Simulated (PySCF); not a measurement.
# CsI: single-point calculation

- system: CsI
- method: M06-L/def2-TZVP, RKS, core potentials def2-svp (PySCF 2.14.0)

A bond length was changed on purpose from its optimised value. The run did not end well.

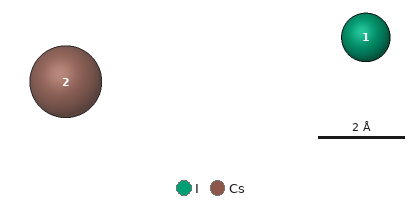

Fig. 1: The structure (ball-and-stick view, seen at a tilt; atoms are numbered from 1 in the order of the input). Sticks are drawn by distance; a stretched bond gets none, so the picture shows separate pieces.

The input (run.py)
```python
from pyscf import gto, dft

system = gto.M(
    atom='input.xyz',
    ecp={'I': 'def2-svp', 'Cs': 'def2-svp'},
    max_memory=1860,
    verbose=3,
    charge=0,
    spin=0,
    basis='def2-tzvp',
)

ks = dft.RKS(system, xc='m06-l')
ks.grids.level = 5
ks.conv_tol = 1e-10
ks.kernel()
if not ks.converged:
    ks = ks.newton().run(ks.mo_coeff, ks.mo_occ)

e_final = ks.e_tot
print('Final energy', e_final)
```

File input.xyz
```
2

I      0.000000     0.000000    -3.978208
Cs     0.000000     0.000000     3.315192
```

Machine: 1 thread of Arm Neoverse V1, 24 GiB of memory available, shared host.

Launched with:
```bash
OMP_NUM_THREADS=1 python run.py
```

Log
```
SCF not converged.
SCF energy = -317.465462166048
```

What the run reported

| quantity | value |
| --- | --- |
| outcome | stopped at the time limit |
| basis functions | 79 |
| wall time | 2.5 min |
| peak memory | 0.49 GiB |

What went wrong

The run was cut off by its time limit, so the output is incomplete.
